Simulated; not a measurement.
**Abstraction of Cl: C4H9Cl + C2H5Mg → C4H9 + C2H5ClMg**

Species: C4H9Cl (2-chlorobutane) `CCC(C)Cl`, singlet; C2H5Mg `C[CH2][Mg]`, doublet; C4H9 (2-butyl radical) `C[CH]CC`, doublet; C2H5ClMg `C[CH2][Mg][Cl]`, singlet. A radical takes Cl: the energy is the difference in strength between the C–Cl bond broken and the Mg–Cl bond made.

Shapes, held fixed at every level: PBE0-D4/def2-TZVP. Flexible molecules stand in one conformer, not always the lowest. Programs: an electronic-structure code. The zero-point and thermal change to 298 K, harmonic and unscaled (PBE0-D4/def2-TZVP), is -7.6 kJ/mol.

| level | kind | ΔH(298 K) (kJ/mol) | less CCSD(T)/def2-TZVPP |
| --- | --- | --- | --- |
| MP2/def2-SVP | perturbation theory | -118.3 | -5.5 |
| MP2/def2-TZVPP | perturbation theory | -102.8 | +10.0 |
| HF/def2-SVP | Hartree–Fock | -169.2 | -56.4 |
| SPW92/def2-TZVPP | LDA | -77.2 | +35.6 |
| wB97M-V/def2-TZVPP | range-separated hybrid | -121.4 | -8.6 |
| CCSD/def2-SVP | coupled cluster or CI | -131.4 | -18.6 |
| CCSD(T)/def2-TZVPP | coupled cluster or CI | -112.8 | 0.0 |

The highest level, CCSD(T)/def2-TZVPP, gives ΔH(298 K) = -112.8 kJ/mol; the levels span -169.2 to -77.2. The column of differences is taken from that level and isn't an error. No measured value is set beside it here. Open shells run unrestricted. Outer-core shells of Mg are correlated, in sets that cover them unevenly.

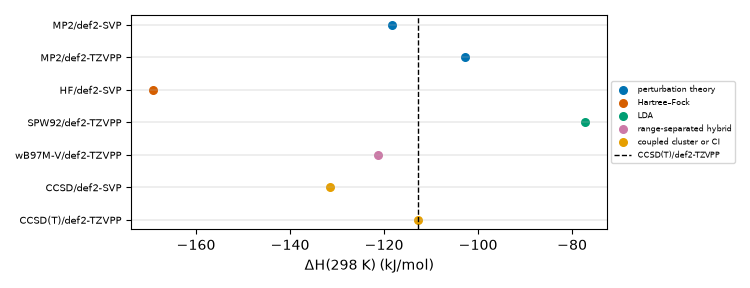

The values of the table, level by level.

Cost: 20 timed runs behind this (inputs of 8 to 14 atoms) took 0.85 s to 24 min of wall time each (median 13 s), on 2 to 4 threads of Arm Neoverse V1 or Arm Neoverse V2 (where recorded). Among them: CCSD(T)/def2-SVP single point (4 runs), 2.5 to 15 s each; CCSD(T)/def2-TZVPP single point (4 runs), 52 s to 24 min each. This isn't a like-for-like benchmark. Some hosts were shared, and the program was a development build.
